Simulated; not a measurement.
**Nudged elastic band, with input and output: SiH₃F₃**

System: SiH₃F₃.
Method: RKS CAM-B3LYP-D4/cc-pVDZ.

One setting was made poor on purpose. It belongs to a series of runs on one base structure; here: band between the two ends. Figures and captions count atoms from 1; the log counts them from 0 in places.

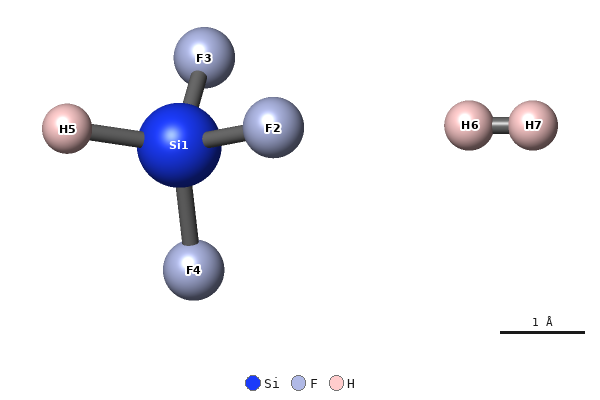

The input geometry (ball-and-stick view, seen at a tilt; atoms are numbered from 1 in the order of the input).

## Input file
```yaml
crystal:
  periodic: [false, false, false]
  atoms:
    - { symbol: Si, position_ang: [0.020662, 1.105746, -0.499413] }
    - { symbol: F, position_ang: [0.696612, -0.247036, 0.083451] }
    - { symbol: F, position_ang: [-1.017261, 0.678951, -1.662716] }
    - { symbol: F, position_ang: [-0.823049, 1.792211, 0.696188] }
    - { symbol: H, position_ang: [1.049291, 2.016927, -1.014088] }
    - { symbol: H, position_ang: [0.146201, -2.340629, 1.045249] }
    - { symbol: H, position_ang: [-0.072456, -3.006171, 1.35133] }
basis:
  gaussian: { orbitals: cc-pVDZ }
hamiltonian:
  xc: cam_b3lyp
  dispersion: d4
neb:
  order_check: false
  images: 5
  f_tol: 0.03
  max_iterations: 60
  initial_path: linear
  final_atoms:
    - { symbol: Si, position_ang: [-0.29876979, 0.16361164, -0.63743564] }
    - { symbol: F, position_ang: [1.28985994, -0.8016536, 1.32210319] }
    - { symbol: F, position_ang: [-1.41543, 0.87277941, -1.59419203] }
    - { symbol: F, position_ang: [-0.75138908, 0.58013495, 0.90242421] }
    - { symbol: H, position_ang: [1.00299105, 0.78875809, -0.93775077] }
    - { symbol: H, position_ang: [0.61464523, -0.30803007, 1.74252134] }
    - { symbol: H, position_ang: [-0.44190735, -1.29560142, -0.7976693] }
```

Launch command:
```bash
dft run input.yaml --threads 2 --pin off --max-ram 3072MiB --backend cpu --events-out ev --progress --plain --runs-dir out
```

## Log
```
Engine: dft, aarch64-unknown-linux-gnu
Functional definition: CAM-B3LYP
  parameter alpha = 0.19
  parameter beta = 0.46
  parameter omega = 0.33/bohr
  parameter ac = 0.81
  exchange = (1 - alpha - beta)*b88_x + beta*b88_x_sr(omega) + alpha*exact_x + beta*exact_x_lr(omega)
  correlation = (1 - ac)*vwn5_c + ac*lyp_c
769 factors; integrals over basis functions are off by at most 2.7e-4 eV
228 factors; integrals over basis functions are off by at most 1.5e-5 eV
mean field evaluation 1: about -16075.8612 eV, gradient 4.7e1 eV
mean field evaluation 2: about -16074.1324 eV, gradient 6.0e1 eV
mean field evaluation 4: about -16079.2738 eV, gradient 2.5e-1 eV
mean field evaluation 8: about -16079.2940 eV, gradient 4.9e-3 eV
mean field -16079.29402378 eV, -590.9031564370 hartree, gradient 6.0e-5 eV, S^2 0.000000; 0 other end points of the search recorded, 0 dependent functions left out
the calculation of the forces begins
reference -16079.29413413 eV, -590.9031604922 hartree; 22, 22 occupied and 53, 53 virtual orbitals, 769 factors
771 factors; integrals over basis functions are off by at most 8.4e-4 eV
228 factors; integrals over basis functions are off by at most 1.3e-6 eV
mean field evaluation 16: about -16078.3468 eV, gradient 1.5e0 eV
mean field -16078.36673604 eV, -590.8690792412 hartree, gradient 7.1e-5 eV, S^2 0.000000; 0 other end points of the search recorded, 0 dependent functions left out
[... from here on the field's lines of each further geometry are left out, up to the last ...]
NEB iter   1: max|band force component| = 6.328e0 eV/Å  barrier→ = 5.9399 eV  barrier← = 5.0157 eV  Δτ_max = 0.2000 Å  (172 SCF iters)
NEB iter   2: max|band force component| = 3.883e0 eV/Å  barrier→ = 4.9281 eV  barrier← = 4.0039 eV  Δτ_max = 0.2000 Å  (151 SCF iters)
NEB iter   3: max|band force component| = 7.402e0 eV/Å  barrier→ = 3.9150 eV  barrier← = 2.9907 eV  Δτ_max = 0.1019 Å  (145 SCF iters)
NEB iter   4: max|band force component| = 2.784e0 eV/Å  barrier→ = 3.4011 eV  barrier← = 2.4769 eV  Δτ_max = 0.2000 Å  (134 SCF iters)
NEB iter   5: max|band force component| = 3.495e0 eV/Å  barrier→ = 2.4507 eV  barrier← = 1.5265 eV  Δτ_max = 0.1002 Å  (141 SCF iters)
NEB iter   6: max|band force component| = 1.846e0 eV/Å  barrier→ = 1.9124 eV  barrier← = 0.9881 eV  Δτ_max = 0.1001 Å  (128 SCF iters)
NEB iter   7: max|band force component| = 1.105e0 eV/Å  barrier→ = 1.7229 eV  barrier← = 0.7987 eV  Δτ_max = 0.1997 Å  (120 SCF iters)
NEB iter   8: max|band force component| = 8.345e-1 eV/Å  barrier→ = 1.5624 eV  barrier← = 0.6382 eV  Δτ_max = 0.1993 Å  (130 SCF iters)
NEB iter   9: max|band force component| = 7.295e-1 eV/Å  barrier→ = 1.4796 eV  barrier← = 0.5554 eV  CI = image 4  Δτ_max = 0.2000 Å  (130 SCF iters)
NEB iter  10: max|band force component| = 1.719e0 eV/Å  barrier→ = 1.8008 eV  barrier← = 0.8766 eV  CI = image 4  Δτ_max = 0.1019 Å  (130 SCF iters)
NEB iter  11: max|band force component| = 1.245e0 eV/Å  barrier→ = 1.9949 eV  barrier← = 1.0707 eV  CI = image 4  Δτ_max = 0.2000 Å  (125 SCF iters)
NEB iter  12: max|band force component| = 7.754e-1 eV/Å  barrier→ = 2.2472 eV  barrier← = 1.3230 eV  CI = image 4  Δτ_max = 0.1928 Å  (125 SCF iters)
NEB iter  13: max|band force component| = 1.186e0 eV/Å  barrier→ = 2.3398 eV  barrier← = 1.4156 eV  CI = image 4  Δτ_max = 0.1024 Å  (130 SCF iters)
NEB iter  14: max|band force component| = 6.046e-1 eV/Å  barrier→ = 2.2893 eV  barrier← = 1.3651 eV  CI = image 4  Δτ_max = 0.0735 Å  (124 SCF iters)
NEB iter  15: max|band force component| = 2.133e-1 eV/Å  barrier→ = 2.2635 eV  barrier← = 1.3393 eV  CI = image 4  Δτ_max = 0.0232 Å  (124 SCF iters)
NEB iter  16: max|band force component| = 6.654e-2 eV/Å  barrier→ = 2.2586 eV  barrier← = 1.3343 eV  CI = image 4  Δτ_max = 0.0192 Å  (123 SCF iters)
NEB iter  17: max|band force component| = 5.379e-2 eV/Å  barrier→ = 2.2579 eV  barrier← = 1.3337 eV  CI = image 4  Δτ_max = 0.0198 Å  (118 SCF iters)
NEB iter  18: max|band force component| = 3.513e-2 eV/Å  barrier→ = 2.2577 eV  barrier← = 1.3335 eV  CI = image 4  Δτ_max = 0.0200 Å  (117 SCF iters)
NEB iter  19: max|band force component| = 2.309e-2 eV/Å  barrier→ = 2.2575 eV  barrier← = 1.3332 eV  CI = image 4  Δτ_max = 0.0167 Å  (207 SCF iters)
NEB iter  20: max|band force component| = 2.742e-2 eV/Å  barrier→ = 2.2569 eV  barrier← = 1.3327 eV  CI = image 4  Δτ_max = 0.0280 Å  (26 SCF iters)
NEB iter  21: max|band force component| = 7.326e-2 eV/Å  barrier→ = 2.2570 eV  barrier← = 1.3328 eV  CI = image 4  Δτ_max = 0.0140 Å  (25 SCF iters)
NEB iter  22: max|band force component| = 4.184e-2 eV/Å  barrier→ = 2.2566 eV  barrier← = 1.3323 eV  CI = image 4  Δτ_max = 0.0280 Å  (118 SCF iters)
NEB iter  23: max|band force component| = 3.140e-2 eV/Å  barrier→ = 2.2565 eV  barrier← = 1.3323 eV  CI = image 4  Δτ_max = 0.0280 Å  (110 SCF iters)
the calculation of the forces begins
reference -16078.17619266 eV, -590.8620769012 hartree; 22, 22 occupied and 53, 53 virtual orbitals, 772 factors
769 factors; integrals over basis functions are off by at most 1.2e-3 eV
228 factors; integrals over basis functions are off by at most 9.3e-7 eV
mean field evaluation 832: about -16077.0326 eV, gradient 3.2e-2 eV
mean field -16077.03263616 eV, -590.8200519749 hartree, gradient 6.4e-5 eV, S^2 0.000000; 1 other end points of the search recorded, 0 dependent functions left out
the calculation of the forces begins
reference -16077.03273062 eV, -590.8200554462 hartree; 22, 22 occupied and 53, 53 virtual orbitals, 769 factors
NEB iter  24: max|band force component| = 1.768e-2 eV/Å  barrier→ = 2.2565 eV  barrier← = 1.3323 eV  CI = image 4  Δτ_max = 0.0000 Å  (228 SCF iters)
```

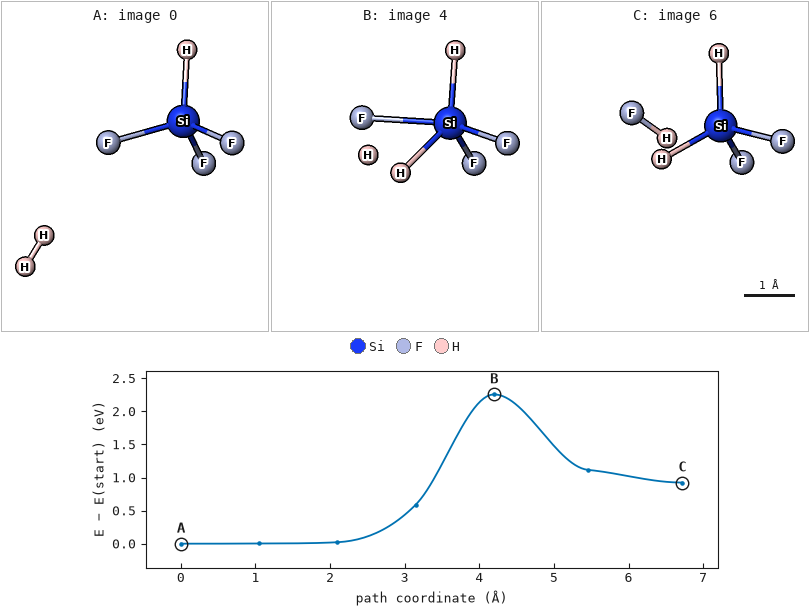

Images of the last band (counted from 0; ball-and-stick, seen at a tilt) above the energy along the path; the line is a cubic interpolation that uses the forces. The highest image is number 4, 2.257 eV above the start and 1.332 eV above the end (the climbing image); the end lies 0.924 eV above the start. The path is 6.72 Å long. The band converged in 24 iterations.

```
Total energy: -16077.10877554 eV, -590.8228500456 hartree
Atom 0 at    -0.129613     0.303560    -0.272806 Å, force     0.006605    -0.002579    -0.002181 eV/Å
Atom 1 at     1.149618     0.003007     1.089937 Å, force    -0.003567    -0.001456     0.002761 eV/Å
Atom 2 at    -1.188174    -0.166611    -1.438196 Å, force    -0.001504    -0.000699    -0.000238 eV/Å
Atom 3 at    -1.082621     1.143768     0.736697 Å, force    -0.001439     0.000049     0.002080 eV/Å
Atom 4 at     0.868471     1.034255    -1.065474 Å, force    -0.000610     0.000270    -0.000672 eV/Å
Atom 5 at     0.535703    -0.986654     0.780186 Å, force     0.006935     0.003905    -0.001136 eV/Å
Atom 6 at    -0.153384    -1.331326     0.169657 Å, force    -0.006421     0.000510    -0.000614 eV/Å
Dipole moment:     0.277086    -0.260676    -0.038523 e Å
this run last wrote the band of iteration 24 to [file]; this run last wrote the band within `neb.f_tol` of iteration 20 to [file]
```

## The last band as extended XYZ (Å, eV, eV/Å)
```
7
Properties=species:S:1:pos:R:3:forces:R:3 image=0 energy=-16079.36520
Si    0.0207    1.1057   -0.4994    0.0063  -0.0067   0.0005
F     0.6966   -0.2470    0.0835   -0.0098   0.0126  -0.0053
F    -1.0173    0.6790   -1.6627    0.0053   0.0006   0.0042
F    -0.8230    1.7922    0.6962    0.0032  -0.0022  -0.0018
H     1.0493    2.0169   -1.0141   -0.0057  -0.0050   0.0027
H     0.1462   -2.3406    1.0452   -0.0039  -0.0101   0.0046
H    -0.0725   -3.0062    1.3513    0.0047   0.0108  -0.0049
7
Properties=species:S:1:pos:R:3:forces:R:3 image=1 energy=-16079.36246
Si    0.0358    1.0391   -0.4185   -0.0001   0.0008  -0.0005
F     0.9234    0.0314    0.4885   -0.0019  -0.0008  -0.0006
F    -1.0074    0.1470   -1.2711   -0.0010   0.0024  -0.0015
F    -0.8134    1.9838    0.5814    0.0002   0.0014  -0.0004
H     0.8958    1.8362   -1.3000    0.0010   0.0008   0.0003
H     0.1573   -2.1805    0.9273    0.0001  -0.0006  -0.0002
H    -0.1915   -2.8570    0.9924    0.0016  -0.0040   0.0028
7
Properties=species:S:1:pos:R:3:forces:R:3 image=2 energy=-16079.34330
Si    0.0763    0.8857   -0.3529   -0.0038   0.0320  -0.0044
F     1.1624    0.1913    0.6255    0.0023   0.0053  -0.0154
F    -0.7876   -0.2656   -1.0911    0.0177  -0.0001   0.0048
F    -0.9375    1.7408    0.5725    0.0042   0.0101  -0.0087
H     0.7506    1.7331   -1.3417   -0.0030   0.0292  -0.0071
H     0.1558   -2.0442    1.0237   -0.0106  -0.0384   0.0131
H    -0.4201   -2.2411    0.5639   -0.0067  -0.0381   0.0178
7
Properties=species:S:1:pos:R:3:forces:R:3 image=3 energy=-16078.77575
Si    0.0300    0.6337   -0.2531    0.1516   0.3787   0.0283
F     1.1546    0.1215    0.8242   -0.0076   0.1931  -0.2715
F    -0.9400   -0.2846   -1.1881    0.3158  -0.1820   0.2419
F    -1.0237    1.4083    0.6990   -0.0076   0.2224  -0.0677
H     0.8491    1.3618   -1.2120   -0.0524   0.4354  -0.1365
H     0.2424   -1.5156    0.8037   -0.2850  -0.5793   0.0407
H    -0.3125   -1.7252    0.3263   -0.1149  -0.4684   0.1648
7
Properties=species:S:1:pos:R:3:forces:R:3 image=4 energy=-16077.10868
Si   -0.1296    0.3036   -0.2728    0.0066  -0.0026  -0.0022
F     1.1496    0.0030    1.0899   -0.0036  -0.0015   0.0028
F    -1.1882   -0.1666   -1.4382   -0.0015  -0.0007  -0.0002
F    -1.0826    1.1438    0.7367   -0.0014   0.0000   0.0021
H     0.8685    1.0343   -1.0655   -0.0006   0.0003  -0.0007
H     0.5357   -0.9867    0.7802    0.0069   0.0039  -0.0011
H    -0.1534   -1.3313    0.1697   -0.0064   0.0005  -0.0006
7
Properties=species:S:1:pos:R:3:forces:R:3 image=5 energy=-16078.25000
Si   -0.3768    0.1030   -0.5734   -0.0303  -0.0234  -0.0368
F     1.3802    0.0927    1.2962    0.0337  -0.0109   0.0259
F    -1.4657   -0.0930   -1.7759   -0.0409   0.0363  -0.0449
F    -1.1553    0.9369    0.5940    0.0046  -0.0206  -0.0042
H     0.7375    0.8926   -1.1302   -0.0081  -0.0163   0.0002
H     0.9877   -0.6630    1.6685    0.0498   0.0279   0.1053
H    -0.1075   -1.2692   -0.0792   -0.0089   0.0070  -0.0456
7
Properties=species:S:1:pos:R:3:forces:R:3 image=6 energy=-16078.44098
Si   -0.3196   -0.1171   -0.6376    0.0029   0.0004   0.0085
F     1.4489    0.0441    1.3975   -0.0080   0.0025   0.0049
F    -1.5839   -0.0923   -1.6701    0.0009   0.0020   0.0029
F    -0.9253    0.5156    0.7704    0.0008  -0.0021  -0.0087
H     0.7055    0.7997   -1.1706   -0.0036   0.0002  -0.0015
H     0.6368    0.3799    1.7202    0.0075  -0.0029  -0.0050
H     0.0376   -1.5299   -0.4100   -0.0006  -0.0001  -0.0012
```

## Summary

- outcome: converged
- highest image above the start: 2.256 eV
- highest image above the end: 1.332 eV
- hardware: 2 threads of Arm Neoverse V1, 24 GiB of memory available, shared host
- wall time: 2.7 min (CPU time 5.1 min)
- peak memory: 0.18 GiB

## Remarks

A deliberately poor setting: straight start. Whether the highest image is a saddle point, and of what order, was not checked.
